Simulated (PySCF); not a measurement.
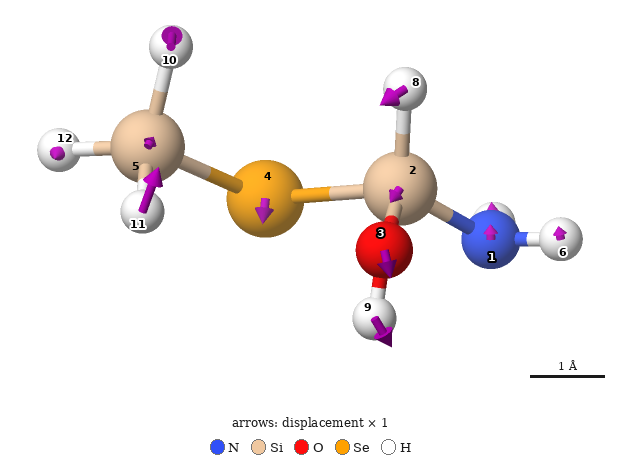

A relaxation of Si$_{2}$NH$_{7}$SeO. The starting structure is drawn; purple arrows show the displacements, at their true length. The two geometries are superimposed by the best rigid fit.

A ball-and-stick model, seen from a free direction.

The start comes from GFN2-xTB. Its atoms were then displaced at random by about 0.01 Å.

All numbers below come from PBE0-D3(BJ)/def2-SVP geometry optimisation, gas phase (PySCF 2.14.0, density-fitted response routines). 

> Atoms of which element are displaced furthest, and by how much?

Hydrogen: up to 0.69 Å, against 0.40 Å for oxygen.

> What did the optimiser do to the structure, and how much energy did it gain?

An H atom moves most after the best rigid fit: 0.69 Å. By element the largest moves are H 0.69 Å, O 0.40 Å, Se 0.36 Å, Si 0.25 Å, N 0.21 Å. Among the contacts that change: Se–Si 2.338 → 2.286 Å, H–Si 1.441 → 1.492 Å, Se–Si 2.247 → 2.285 Å, O–Si 1.623 → 1.658 Å. Bond angles that change, for instance: Si–Se–Si 99.4° → 94.7°, N–Si–H 123.1° → 118.8°, Si–N–H 117.0° → 120.6°. Among other motions, groups turn about Se–Si by about 25°. After 18 geometry steps the energy has fallen by 4.26 kcal/mol.

The PBE0-D3(BJ)/def2-SVP geometry optimisation behind this (12 atoms in its input) took 2.1 min of wall time on one thread of Arm Neoverse V2, with a peak memory of 0.55 GiB. The host was shared with other jobs, which can slow a run.
